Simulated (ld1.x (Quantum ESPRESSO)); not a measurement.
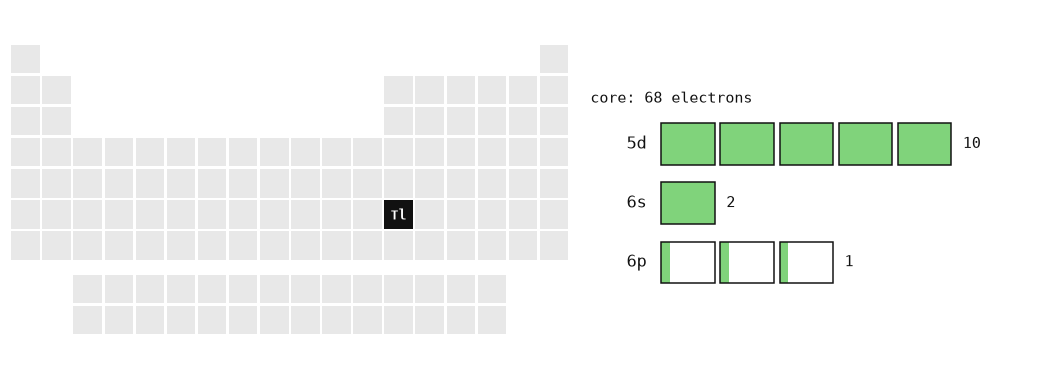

Left, the place of thallium in the periodic table; right, the valence shells of the reference configuration: a box for each of the 2l + 1 orbitals, shaded by the share of the shell that is filled, with the electron count at the right.

# Pseudopotential generation for Tl

- system: thallium (Tl, Z = 81), core [Xe] 4f14, reference valence 5d10 6s2 6p1, valence charge 13.
- method: TM potential, PBE, scalar-relativistic, made with ld1.x (Quantum ESPRESSO) 7.5

## What the run reported

- outcome: not converged
- hardware: 1 CPU thread, shared host
- wall time: 2 s

## What went wrong

The pseudo-atom did not reach self-consistency. The 6s radius (0.850 bohr) lies inside the outermost all-electron node (1.045 bohr).

## Input
```
 &input
   title='Tl', zed=81., rel=1, dft='PBE', iswitch=3,
   config='[Xe] 4f14 5d10 6s2 6p1',
   nld=3, rlderiv=2.60, eminld=-3.0, emaxld=5.0, deld=0.02
 /
 &inputp
   pseudotype=2, tm=.true., lloc=2,
   nlcc=.false.,
   file_pseudopw='Tl.UPF', file_wfcaegen='ae.wfc', file_wfcncgen='nc.wfc', file_beta='beta', file_chi='chi'
 /
3
6S  1  0   2.00   0.00  0.85  0.85  0.0
6P  2  1   1.00   0.00  2.40  2.40  0.0
5D  3  2  10.00   0.00  2.10  2.10  0.0
 &test
   configts(1)='5d10 6s2 6p1'
 /
```

Launched with:
```bash
ld1.x < Tl.in > Tl.out
```

## Log
```
     Program LD1 v.7.5
     --------------------------- All-electron run ----------------------------

     Tl
     scalar relativistic calculation

     atomic number is 81.00
     dft =PBE   lsd =0 sic =0 latt =0  beta=0.20 tr2=1.0E-14
     Exchange-correlation= PBE
                           (   1   4   3   4   0   0   0)
     mesh =1281 r(mesh) = 100.03807 a.u. xmin = -7.00 dx = 0.01250
     1 Ry =  13.60569312 eV, c = 137.03599908

     n l     nl                  e(Ry)          e(Ha)          e(eV)
     1 0     1S 1( 2.00)     -6294.3326     -3147.1663    -85638.7575
     2 0     2S 1( 2.00)     -1120.6766      -560.3383    -15247.5817
     2 1     2P 1( 6.00)      -963.6756      -481.8378    -13111.4741
     3 0     3S 1( 2.00)      -267.4966      -133.7483     -3639.4772
     3 1     3P 1( 6.00)      -222.3208      -111.1604     -3024.8283
     4 0     4S 1( 2.00)       -59.7044       -29.8522      -812.3193
     4 1     4P 1( 6.00)       -44.9000       -22.4500      -610.8951
     3 2     3D 1(10.00)      -175.5770       -87.7885     -2388.8473
     5 0     5S 1( 2.00)        -9.6283        -4.8142      -131.0001
     5 1     5P 1( 6.00)        -5.5930        -2.7965       -76.0966
     4 2     4D 1(10.00)       -27.5636       -13.7818      -375.0225
     4 3     4F 1(14.00)        -8.3807        -4.1904      -114.0254
     5 2     5D 1(10.00)        -1.1382        -0.5691       -15.4857
     6 0     6S 1( 2.00)        -0.7016        -0.3508        -9.5458
     6 1     6P 1( 1.00)        -0.1742        -0.0871        -2.3703

     final scf error:  7.8E-15 reached in  26 iterations

     Etot =  -40491.900530 Ry,  -20245.950265 Ha, -550920.372580 eV

     Ekin =   45624.297902 Ry,   22812.148951 Ha,  620750.196201 eV
     Encl = -101000.877865 Ry,  -50500.438932 Ha,-1374186.949381 eV
     Eh   =   15641.308833 Ry,    7820.654417 Ha,  212810.848030 eV
     Exc  =    -756.629401 Ry,    -378.314700 Ha,  -10294.467431 eV

     normalization and overlap integrals

     s(1S/1S) =  1.000000  <r> =   0.0163  <r2> =    0.0004  r(max) =   0.0100
     s(2S/2S) =  1.000000  <r> =   0.0687  <r2> =    0.0056  r(max) =   0.0582
     s(2P/2P) =  1.000000  <r> =   0.0623  <r2> =    0.0048  r(max) =   0.0482
     s(3S/3S) =  1.000000  <r> =   0.1775  <r2> =    0.0361  r(max) =   0.1642
     s(3P/3P) =  1.000000  <r> =   0.1793  <r2> =    0.0373  r(max) =   0.1642
     s(4S/4S) =  1.000000  <r> =   0.3916  <r2> =    0.1730  r(max) =   0.3699
     s(4P/4P) =  1.000000  <r> =   0.4176  <r2> =    0.1981  r(max) =   0.3889
     s(3D/3D) =  1.000000  <r> =   0.1624  <r2> =    0.0309  r(max) =   0.1327
     s(5S/5S) =  1.000000  <r> =   0.8770  <r2> =    0.8622  r(max) =   0.8030
     s(5P/5P) =  1.000000  <r> =   1.0076  <r2> =    1.1466  r(max) =   0.9099
     s(4D/4D) =  1.000000  <r> =   0.4398  <r2> =    0.2233  r(max) =   0.3938
     s(4F/4F) =  1.000000  <r> =   0.4677  <r2> =    0.2629  r(max) =   0.3563
     s(5D/5D) =  1.000000  <r> =   1.3903  <r2> =    2.2762  r(max) =   1.1113
     s(6S/6S) =  1.000000  <r> =   2.4783  <r2> =    7.0215  r(max) =   2.0762
     s(6P/6P) =  1.000000  <r> =   3.8559  <r2> =   17.6756  r(max) =   2.9097

     ------------------------ End of All-electron run ------------------------

     --------------------- Generating NC pseudopotential ---------------------

      Generating local pot.: lloc=2, matching radius rcloc =   2.1000

      Wfc   6S  rcut= 0.844  Using Troullier-Martins method

      Wfc   6P  rcut= 2.412  Using Troullier-Martins method

       Warning: n=1, l=0 expected 0 nodes, found 1
       Setting wfc to zero for this iteration
       (This warning will only be printed once per wavefunction)

     ------------------- End of pseudopotential generation -------------------

     --------------------------- All-electron run ----------------------------

     Tl
     scalar relativistic calculation

     atomic number is 81.00
     dft =PBE   lsd =0 sic =0 latt =0  beta=0.20 tr2=1.0E-14
     Exchange-correlation= PBE
                           (   1   4   3   4   0   0   0)
     mesh =1281 r(mesh) = 100.03807 a.u. xmin = -7.00 dx = 0.01250
     1 Ry =  13.60569312 eV, c = 137.03599908

     n l     nl                  e(Ry)          e(Ha)          e(eV)
     1 0     1S 1( 2.00)     -6294.3326     -3147.1663    -85638.7575
     2 0     2S 1( 2.00)     -1120.6766      -560.3383    -15247.5817
     2 1     2P 1( 6.00)      -963.6756      -481.8378    -13111.4741
     3 0     3S 1( 2.00)      -267.4966      -133.7483     -3639.4772
     3 1     3P 1( 6.00)      -222.3208      -111.1604     -3024.8283
     4 0     4S 1( 2.00)       -59.7044       -29.8522      -812.3193
     4 1     4P 1( 6.00)       -44.9000       -22.4500      -610.8951
     3 2     3D 1(10.00)      -175.5770       -87.7885     -2388.8473
     5 0     5S 1( 2.00)        -9.6283        -4.8142      -131.0001
     5 1     5P 1( 6.00)        -5.5930        -2.7965       -76.0966
     4 2     4D 1(10.00)       -27.5636       -13.7818      -375.0225
     4 3     4F 1(14.00)        -8.3807        -4.1904      -114.0254
     5 2     5D 1(10.00)        -1.1382        -0.5691       -15.4857
     6 0     6S 1( 2.00)        -0.7016        -0.3508        -9.5458
     6 1     6P 1( 1.00)        -0.1742        -0.0871        -2.3703

     final scf error:  7.8E-15 reached in  26 iterations

     Etot =  -40491.900530 Ry,  -20245.950265 Ha, -550920.372580 eV

     Ekin =   45624.297902 Ry,   22812.148951 Ha,  620750.196201 eV
     Encl = -101000.877865 Ry,  -50500.438932 Ha,-1374186.949381 eV
     Eh   =   15641.308833 Ry,    7820.654417 Ha,  212810.848030 eV
     Exc  =    -756.629401 Ry,    -378.314700 Ha,  -10294.467431 eV

     normalization and overlap integrals

     s(1S/1S) =  1.000000  <r> =   0.0163  <r2> =    0.0004  r(max) =   0.0100
     s(2S/2S) =  1.000000  <r> =   0.0687  <r2> =    0.0056  r(max) =   0.0582
     s(2P/2P) =  1.000000  <r> =   0.0623  <r2> =    0.0048  r(max) =   0.0482
     s(3S/3S) =  1.000000  <r> =   0.1775  <r2> =    0.0361  r(max) =   0.1642
     s(3P/3P) =  1.000000  <r> =   0.1793  <r2> =    0.0373  r(max) =   0.1642
     s(4S/4S) =  1.000000  <r> =   0.3916  <r2> =    0.1730  r(max) =   0.3699
     s(4P/4P) =  1.000000  <r> =   0.4176  <r2> =    0.1981  r(max) =   0.3889
     s(3D/3D) =  1.000000  <r> =   0.1624  <r2> =    0.0309  r(max) =   0.1327
     s(5S/5S) =  1.000000  <r> =   0.8770  <r2> =    0.8622  r(max) =   0.8030
     s(5P/5P) =  1.000000  <r> =   1.0076  <r2> =    1.1466  r(max) =   0.9099
     s(4D/4D) =  1.000000  <r> =   0.4398  <r2> =    0.2233  r(max) =   0.3938
     s(4F/4F) =  1.000000  <r> =   0.4677  <r2> =    0.2629  r(max) =   0.3563
     s(5D/5D) =  1.000000  <r> =   1.3903  <r2> =    2.2762  r(max) =   1.1113
     s(6S/6S) =  1.000000  <r> =   2.4783  <r2> =    7.0215  r(max) =   2.0762
     s(6P/6P) =  1.000000  <r> =   3.8559  <r2> =   17.6756  r(max) =   2.9097

     ------------------------ End of All-electron run ------------------------

     Computing logarithmic derivative in   2.58395

       Warning: n=2, l=1 expected 0 nodes, found 1
       Setting wfc to zero for this iteration
       (This warning will only be printed once per wavefunction)

       Warning: n=3, l=2 expected 0 nodes, found 1
       Setting wfc to zero for this iteration
       (This warning will only be printed once per wavefunction)

     Message from routine run_pseudo:
     Warning: convergence not achieved
     Computing logarithmic derivative in   2.58395
     Computing the partial wave expansion
     R is outside the sphere for l=    0 j= 0.00
     R is outside the sphere for l=    1 j= 0.00
       no projector for channel:   2

     ---------------------- Testing the pseudopotential ----------------------

     Tl
     scalar relativistic calculation

     atomic number is 81.00   valence charge is 13.00
     dft =PBE   lsd =0 sic =0 latt =0  beta=0.20 tr2=1.0E-14
     mesh =1281 r(mesh) = 100.03807 xmin = -7.00 dx = 0.01250

     n l     nl             e AE (Ry)        e PS (Ry)    De AE-PS (Ry)
     3 2     5D   1(10.00)       -1.13818       -0.00000       -1.13818  !
     1 0     6S   1( 2.00)       -0.70160       -0.70160        0.00000
     2 1     6P   1( 1.00)       -0.17421       -0.17421        0.00000

     eps = 7.4E-02  iter =201

     Etot =  -40491.900530 Ry,  -20245.950265 Ha, -550920.372580 eV
     Etotps =   -22.747741 Ry,     -11.373871 Ha,    -309.498785 eV

     Ekin =      30.345277 Ry,      15.172639 Ha,     412.868527 eV
     Encl =     -70.883883 Ry,     -35.441942 Ha,    -964.424364 eV
     Ehrt =      22.511505 Ry,      11.255752 Ha,     306.284623 eV
     Ecxc =      -4.720639 Ry,      -2.360320 Ha,     -64.227571 eV

     ---------------------- End of pseudopotential test ----------------------
```
